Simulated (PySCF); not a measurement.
## NMR shielding calculation, with input and output: Si$_{3}$NH$_{10}$ClO

- system: Si$_{3}$NH$_{10}$ClO
- method: GIAO PBE0/pcSseg-1 NMR shielding, non-relativistic, gas phase (PySCF 2.14.0)

The geometry comes from this level: GFN2-xTB, proton held. Figures and captions count atoms from 1; the log counts them from 0 in places.

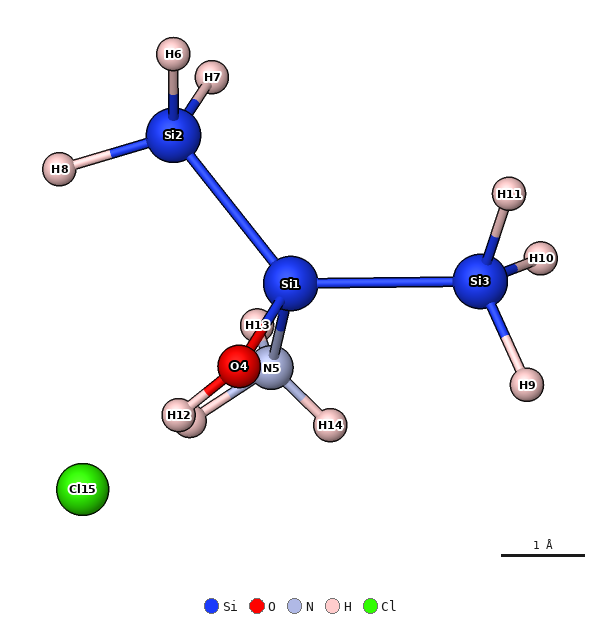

Fig. 1: The structure (ball-and-stick view, seen at a tilt; atoms are numbered from 1 in the order of the input).

**Input**
```
{"job": {"kind": "nmr", "xc": "PBE0", "basis": "pcSseg-1", "pop": false, "iso": false}, "charge": 0, "multiplicity": 1, "parts": [{"atoms": "0-13", "charge": 0, "multiplicity": 1}, {"atoms": "14-15", "charge": 0, "multiplicity": 1}]}
Si     0.380930     0.364720     0.210840
Si     1.946370    -1.366790     0.202710
Si    -1.812260     0.341870     0.994260
O      1.011000     1.754480     0.725650
N      0.269640     0.710750    -1.628820
H      2.225750    -1.847840     1.558860
H      1.419200    -2.514360    -0.555660
H      3.215470    -0.992180    -0.423150
H     -2.460810     1.652240     1.098650
H     -2.662390    -0.449410     0.089860
H     -1.886320    -0.290510     2.312010
H      1.617290     2.242050     0.132080
H      0.387560    -0.079190    -2.252540
H     -0.548410     1.233320    -1.925100
Cl     2.431020     2.555500    -1.800350
H      1.186420     1.466080    -1.825540
```

The first line tells a small driver script what to run in PySCF; the rest is the geometry in Å.

Launch command:
```bash
OMP_NUM_THREADS=1 python <driver script> task.json out
```

**Output**
```
coarse grid: 14848 points
cycle   1  E = -1463.8304764079  dE =  1.758e-01  |g| = 8.012e-01  |ddm| = 3.390e+00
cycle   2  E = -1463.6183076058  dE =  2.122e-01  |g| = 1.320e+00  |ddm| = 2.793e+00
cycle   3  E = -1463.9603161286  dE = -3.420e-01  |g| = 1.535e-01  |ddm| = 2.089e+00
cycle   4  E = -1463.9652070267  dE = -4.891e-03  |g| = 4.723e-02  |ddm| = 2.320e-01
cycle   5  E = -1463.9656277768  dE = -4.208e-04  |g| = 8.526e-03  |ddm| = 5.025e-02
cycle   6  E = -1463.9656411843  dE = -1.341e-05  |g| = 5.045e-03  |ddm| = 1.366e-02
cycle   7  E = -1463.9656463773  dE = -5.193e-06  |g| = 7.891e-04  |ddm| = 4.654e-03
final grid: 123448 points
cycle   8  E = -1464.0034904292  dE = -2.983e-05  |g| = 7.095e-03  |ddm| = 1.809e-02
cycle   9  E = -1464.0034798924  dE =  1.054e-05  |g| = 1.018e-02  |ddm| = 1.419e-02
cycle  10  E = -1464.0034982887  dE = -1.840e-05  |g| = 1.006e-03  |ddm| = 9.868e-03
cycle  11  E = -1464.0034984562  dE = -1.676e-07  |g| = 1.794e-04  |ddm| = 1.276e-03
cycle  12  E = -1464.0034984632  dE = -6.957e-09  |g| = 4.777e-05  |ddm| = 2.618e-04
cycle  13  E = -1464.0034984635  dE = -3.606e-10  |g| = 2.181e-05  |ddm| = 5.117e-05
```

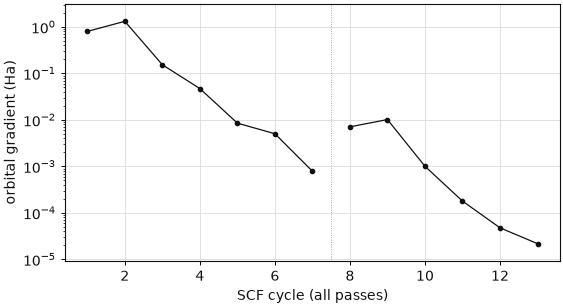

Fig. 2: Convergence of the self-consistent field: orbital gradient against the SCF cycle. The dotted line marks the change from a coarse to the final integration grid. The first 7 cycles use a coarse grid, the final grid takes over at cycle 8, and the field converges after 13 cycles in all.

```
converged SCF energy = -1464.0034984635

GIAO shielding tensors (ppm)
atom      isotropic    diamagn.    paramagn.     s11        s22        s33       span
  0 Si     335.790     878.870    -543.080    268.325    368.720    370.324    101.999
  1 Si     462.944     880.870    -417.926    446.711    460.242    481.877     35.166
  2 Si     461.282     880.698    -419.416    434.484    463.474    485.888     51.404
  3 O      280.697     390.020    -109.323    205.755    258.346    377.988    172.233
  4 N      201.456     322.852    -121.396    183.124    197.265    223.978     40.854
  5 H       28.120      29.004      -0.885     24.723     25.782     33.855      9.132
  6 H       28.453      29.838      -1.385     25.284     26.361     33.714      8.431
  7 H       27.666      28.810      -1.144     23.757     26.871     32.370      8.613
  8 H       27.888      29.014      -1.126     24.505     25.921     33.238      8.734
  9 H       28.393      29.768      -1.375     25.101     26.649     33.429      8.328
 10 H       28.100      29.040      -0.940     24.609     25.984     33.707      9.098
 11 H       25.107      28.371      -3.263     10.418     19.092     45.813     35.396
 12 H       29.910      32.142      -2.232     24.705     27.057     37.968     13.264
 13 H       29.514      31.551      -2.037     24.396     26.469     37.677     13.282
 14 Cl     872.422    1149.718    -277.297    634.549    896.816   1085.899    451.350
 15 H       12.307      18.102      -5.795     -6.585     -2.155     45.661     52.246
```

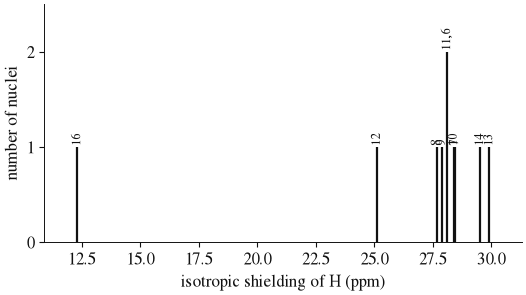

Fig. 3: Isotropic shieldings of the hydrogen nuclei in this fixed geometry, labelled by atom number; shielding grows to the right, so chemical shift grows to the left. The least shielded is H16 (12.3 ppm), the most shielded H13 (29.9 ppm).

**Key numbers**

| quantity | value |
| --- | --- |
| outcome | converged |
| total energy | −1464.003498 hartree |
| HOMO | −7.27 eV |
| LUMO | −1.55 eV |
| dipole moment | 6.78 D |
| isotropic shielding, Si | 335.8 to 462.9 ppm |
| isotropic shielding, O | 280.7 ppm |
| isotropic shielding, N | 201.5 ppm |
| isotropic shielding, H | 12.3 to 29.9 ppm |
| isotropic shielding, Cl | 872.4 ppm |
| hardware | 1 CPU thread, shared host |
| wall time | 17 s |
| peak memory | 0.85 GiB |

Hardware used: one thread of Intel Xeon 6975P-C. The machine was shared with other jobs.
